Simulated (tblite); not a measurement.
# C2H2BrNO (SMILES [H]/N=C(\Br)C=O), step by step

We compute the harmonic vibrations (GFN1-xTB), then the harmonic vibrations of C2H2BrNO. The setting varied is the displacement. The job is set up through a Python script.

The calculation is run with tblite 0.8.0.

8 further runs of the same task are left out: 8 set aside as unsound or not needed.

## (1) Starting point

C2H2BrNO has 7 atoms, charge 0, and is taken as a singlet. As SMILES, `[H]/N=C(\Br)C=O`. The shape was relaxed beforehand at GFN1-xTB. This is one conformer, not always the lowest.

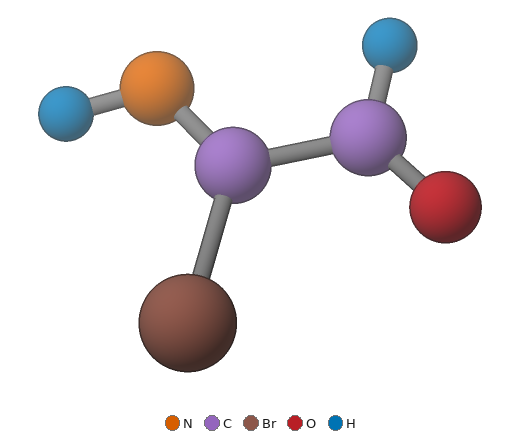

The structure, seen from a chosen angle (nitrogen orange, carbon purple, bromine brown, oxygen red, hydrogen blue).

## (2) The harmonic vibrations at GFN1-xTB (run 2)

input.xyz reads:

```xyz
7

N     -0.874534     0.976013     0.508624
C     -0.064459     0.039250     0.336197
Br     0.686590    -1.001332     1.754290
C      0.378409    -0.333729    -1.033689
O      1.149729    -1.218025    -1.265695
H     -1.131598     1.173847     1.475008
H     -0.082937     0.296075    -1.820535
```

xtb_job.py reads:

```python
import json
import numpy as np
from tblite.interface import Calculator
from tblite.interface import symbols_to_numbers
from ase.data import atomic_masses

symbols = list(map(str, np.loadtxt("input.xyz", skiprows=2, usecols=0, dtype=str, ndmin=1)))
numbers = np.array(symbols_to_numbers(symbols))
positions = np.loadtxt("input.xyz", skiprows=2, usecols=(1, 2, 3), ndmin=2) / 0.529177210903

calculator = Calculator("GFN1-xTB", numbers, positions, charge=0, uhf=0)
calculator.set("verbosity", 0)
calculator.set("accuracy", 0.01)
res = calculator.singlepoint()
h = 0.002  # bohr
n = positions.size
H, D = np.zeros((n, n)), np.zeros((n, 3))
for a in range(n):
    g, d = [], []
    for sign in (1, -1):
        x = positions.ravel().copy()
        x[a] += sign * h
        calculator.update(x.reshape(-1, 3))
        y = calculator.singlepoint()
        g.append(y.get('gradient').ravel())
        d.append(y.get('dipole'))
    H[a], D[a] = (g[0] - g[1]) / (2 * h), (d[0] - d[1]) / (2 * h)
mass = np.repeat(atomic_masses[numbers], 3)
H = (H + H.T) / 2 / np.sqrt(np.outer(mass, mass))
# project out translations and rotations
com = positions - atomic_masses[numbers] @ positions / atomic_masses[numbers].sum()
T = [np.tile(v, len(numbers)) for v in np.eye(3)] + [np.cross(com, v).ravel() for v in np.eye(3)]
U, sv, _ = np.linalg.svd((np.array(T) * np.sqrt(mass)).T)
Q = U[:, (sv > 1e-3 * sv.max()).sum():]
w, V = np.linalg.eigh(Q.T @ H @ Q)
freq = np.sign(w) * np.sqrt(np.abs(w)) * 5140.487
inten = (((Q @ V).T / np.sqrt(mass)) @ D) ** 2
inten = inten.sum(axis=1) * 974.88
print(f"E = {res.get('energy'):.8f} Eh, max gradient {np.abs(res.get('gradient')).max():.2e} Eh/bohr")
print("mode   frequency/cm^-1   IR/(km/mol)")
for i, (v, s) in enumerate(zip(freq, inten), 1):
    print(f"{i:4d} {v:14.2f} {s:14.3f}")
zpe = freq[freq > 0].sum() / 2 / 219474.63
print(f"imaginary modes: {(freq < -10).sum()}, zero-point energy {zpe:.6f} Eh = {zpe * 27.211386:.4f} eV")
out = {k: np.asarray(res.get(k)).tolist() for k in ("energy", "gradient", "charges", "dipole", "orbital-energies", "orbital-occupations")}
out.update(symbols=symbols, positions=(positions * 0.529177210903).tolist(), frequencies=freq.tolist(), intensities=inten.tolist(), zpe=zpe)
json.dump(out, open("results.json", "w"))
```

The run is started by

```console
$ python xtb_job.py
```

The program printed:

```text
E = -17.02931053 Eh, max gradient 2.79e-05 Eh/bohr
mode   frequency/cm^-1   IR/(km/mol)
   1         116.89         20.939
   2         151.80          7.974
   3         343.33         12.250
   4         384.40          0.072
   5         571.14         51.011
   6         614.09          1.229
   7         809.06        129.962
   8         956.83         44.605
   9         982.92         52.044
  10        1195.78        230.756
  11        1357.96         19.364
  12        1699.70        154.149
  13        1818.03        282.027
  14        2856.84         64.189
  15        3407.77          7.577
imaginary modes: 0, zero-point energy 0.039336 Eh = 1.0704 eV
```

Wall time 1.1 s (1 thread of Intel Xeon at 2.50GHz (Skylake/Cascade Lake), shared host).

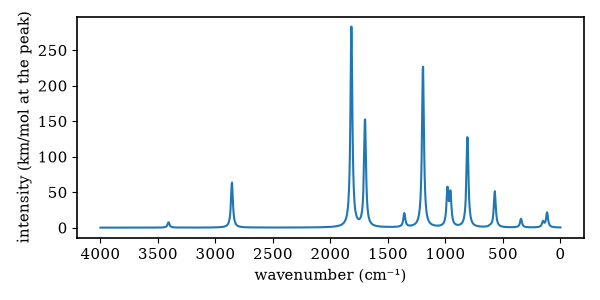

Harmonic infrared spectrum, unscaled, lines broadened by 10 cm⁻¹.

## (3) The harmonic vibrations at GFN1-xTB (run 3)

input.xyz is that of step 2.

calc.py reads:

```python
import json
import numpy as np
from tblite.interface import Calculator
from tblite.interface import symbols_to_numbers
from ase.data import atomic_masses

symbols = list(map(str, np.loadtxt("input.xyz", skiprows=2, usecols=0, dtype=str, ndmin=1)))
numbers = np.array(symbols_to_numbers(symbols))
positions = np.loadtxt("input.xyz", skiprows=2, usecols=(1, 2, 3), ndmin=2) / 0.52917721

tb = Calculator("GFN1-xTB", numbers, positions, charge=0, uhf=0)
tb.set("verbosity", 0)
tb.set("accuracy", 0.01)
res = tb.singlepoint()
h = 0.005  # bohr
n = positions.size
H, D = np.zeros((n, n)), np.zeros((n, 3))
for a in range(n):
    g, d = [], []
    for sign in (1, -1):
        x = positions.ravel().copy()
        x[a] += sign * h
        tb.update(x.reshape(-1, 3))
        y = tb.singlepoint()
        g.append(y.get('gradient').ravel())
        d.append(y.get('dipole'))
    H[a], D[a] = (g[0] - g[1]) / (2 * h), (d[0] - d[1]) / (2 * h)
mass = np.repeat(atomic_masses[numbers], 3)
H = (H + H.T) / 2 / np.sqrt(np.outer(mass, mass))
# project out translations and rotations
com = positions - atomic_masses[numbers] @ positions / atomic_masses[numbers].sum()
T = [np.tile(v, len(numbers)) for v in np.eye(3)] + [np.cross(com, v).ravel() for v in np.eye(3)]
U, sv, _ = np.linalg.svd((np.array(T) * np.sqrt(mass)).T)
Q = U[:, (sv > 1e-3 * sv.max()).sum():]
w, V = np.linalg.eigh(Q.T @ H @ Q)
freq = np.sign(w) * np.sqrt(np.abs(w)) * 5140.487
inten = (((Q @ V).T / np.sqrt(mass)) @ D) ** 2
inten = inten.sum(axis=1) * 974.88
print(f"E = {res.get('energy'):.8f} Eh, max gradient {np.abs(res.get('gradient')).max():.2e} Eh/bohr")
print("mode   frequency/cm^-1   IR/(km/mol)")
for i, (v, s) in enumerate(zip(freq, inten), 1):
    print(f"{i:4d} {v:14.2f} {s:14.3f}")
zpe = freq[freq > 0].sum() / 2 / 219474.63
print(f"imaginary modes: {(freq < -10).sum()}, zero-point energy {zpe:.6f} Eh = {zpe * 27.211386:.4f} eV")
out = {k: np.asarray(res.get(k)).tolist() for k in ("energy", "gradient", "charges", "dipole", "orbital-energies", "orbital-occupations")}
out.update(symbols=symbols, positions=(positions * 0.529177210903).tolist(), frequencies=freq.tolist(), intensities=inten.tolist(), zpe=zpe)
json.dump(out, open("results.json", "w"))
```

The run is started by

```console
$ python calc.py
```

The program printed:

```text
E = -17.02931053 Eh, max gradient 2.79e-05 Eh/bohr
mode   frequency/cm^-1   IR/(km/mol)
   1         116.80         20.940
   2         151.80          7.974
   3         343.33         12.250
   4         384.38          0.072
   5         571.14         51.010
   6         614.09          1.229
   7         809.06        129.953
   8         956.82         44.613
   9         982.92         52.048
  10        1195.78        230.748
  11        1357.94         19.364
  12        1699.71        154.149
  13        1818.03        282.027
  14        2856.84         64.189
  15        3407.83          7.578
imaginary modes: 0, zero-point energy 0.039336 Eh = 1.0704 eV
```

Wall time 1.2 s (1 thread of Intel Xeon at 2.50GHz (Skylake/Cascade Lake), shared host).

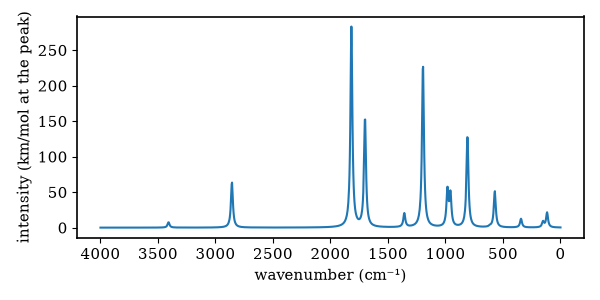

Harmonic infrared spectrum, unscaled, lines broadened by 10 cm⁻¹.

## (4) Summary of results

| quantity | value |
| --- | --- |
| run 2, GFN1-xTB: total energy | -17.02931 Eh |
| run 2, GFN1-xTB: dipole moment | 3.38 D |
| run 2, GFN1-xTB: HOMO energy | -12.42 eV |
| run 2, GFN1-xTB: LUMO energy | -9.64 eV |
| run 2, GFN1-xTB: HOMO–LUMO gap | 2.78 eV |
| run 2, GFN1-xTB: largest force on an atom | 0.002 eV/Å |
| run 2, GFN1-xTB: lowest harmonic wavenumber | 117 cm⁻¹ |
| run 2, GFN1-xTB: highest harmonic wavenumber | 3408 cm⁻¹ |
| run 2, GFN1-xTB: zero-point energy | 103.3 kJ/mol |

All 15 modes (run 2, GFN1-xTB) are real, so the shape is a minimum at this level. All 15 modes (run 3, GFN1-xTB) are real, so the shape is a minimum at this level. Mulliken charges (run 3, GFN1-xTB) run from -0.44 on O5 to +0.39 on C4.
